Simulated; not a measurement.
# CH$_{3}$BOSn: what the fields show

Input

```
crystal:
  periodic: [false, false, false]
  atoms:
    - {symbol: C, position_ang: [-0.094432, -0.564581, -0.900243]}
    - {symbol: B, position_ang: [0.635322, 0.821453, -0.693684]}
    - {symbol: O, position_ang: [0.910014, 1.042362, 0.630840]}
    - {symbol: Sn, position_ang: [0.987071, -1.010948, 0.999230]}
    - {symbol: H, position_ang: [1.061688, 1.572925, -1.552951]}
    - {symbol: H, position_ang: [-1.132087, -0.484123, -0.521867]}
    - {symbol: H, position_ang: [-0.082765, -1.143537, -1.834124]}
basis:
  gaussian: {orbitals: def2-TZVPD}
output: {forces: true, orbitals: {seedname: orbitals}}
hamiltonian: {xc: pbe0}
```

Run with:

```sh
dft run input.yaml --threads 2 --pin off --max-ram 4350MiB --events-out events.jsonl --progress --plain --runs-dir runs
```

Geometry: r2SCAN-D4/def2-SVP; core potentials replace the inner electrons of Sn.

The calculation used isolated molecule in a Gaussian basis; Kohn-Sham density functional theory, functional PBE0.

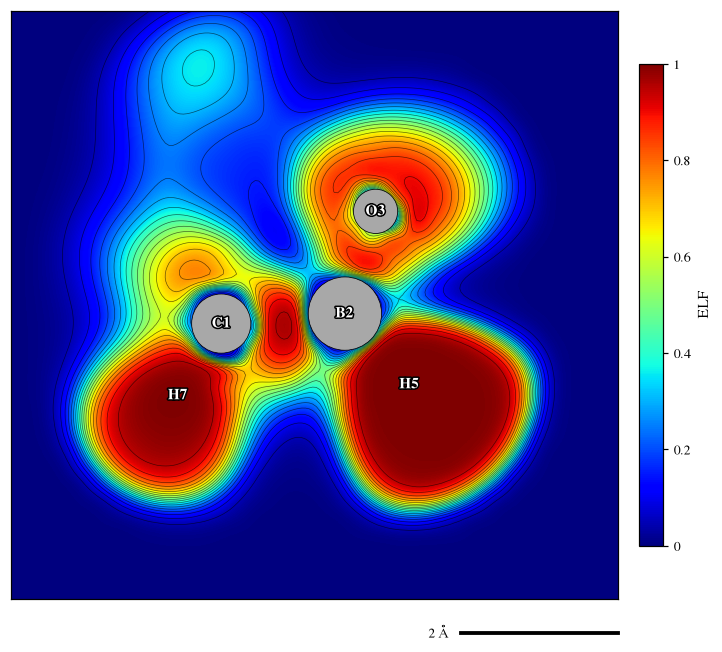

Figure 1. Electron localisation function on the plane of atoms C1, B2 and H5. Grey discs cover the atomic cores.

What does the map show?

Answer. Atoms in the plane: C, B, O and H. B–O (1.37 Å): the ELF peaks at about 0.90 between the atoms, as expected for a polar covalent bond. C–B (1.58 Å): the ELF peaks at about 0.95 between the atoms; a shared electron pair. C–H (1.10 Å): the ELF climbs to about 1 towards the hydrogen, as it does in any bond to H: a covalent bond by its length. B–H (1.22 Å): the ELF climbs to about 1 towards the hydrogen: a covalent bond by its length. The ELF also peaks beside O3, away from the bonds: lone-pair regions.

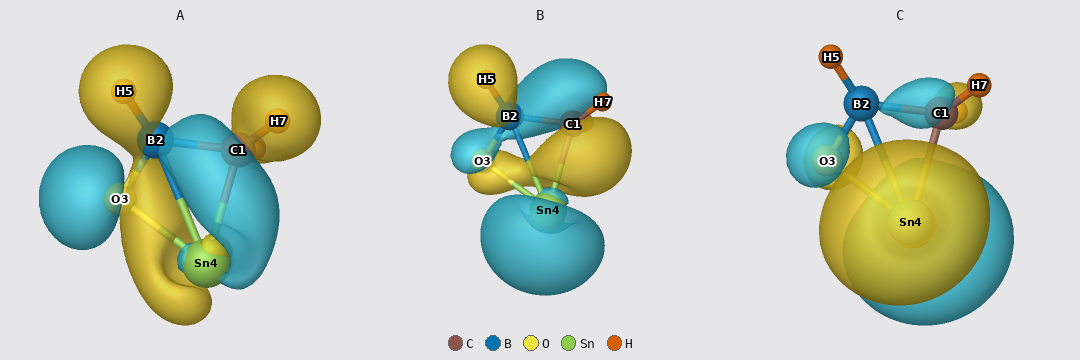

Figure 2. Three frontier orbitals at ±0.08 Å⁻³ᐟ² (yellow and cyan are the two phases), in no order.

Order the three orbitals by energy and name them.

Answer. A is the HOMO−1 (−7.80 eV). By Hirshfeld shares it lies mainly on O3 (about 45 %), C1 (about 20 %), Sn4 (about 15 %), B2 (about 10 %) and H5 (about 5 %). B is the HOMO (−6.47 eV). It lies mainly on Sn4 (about 40 %), C1 (about 30 %), B2 (about 10 %) and H5 (about 5 %). C is the LUMO (−2.72 eV). It lies mainly on Sn4 (about 85 %).

What is the HOMO–LUMO gap?

Answer. 3.75 eV between the orbital energies.

Cost: the run behind this (7 atoms in its input) needed 6 s on 2 threads of Arm Neoverse V1. The host was shared, so the time is rough. The program was a development build.
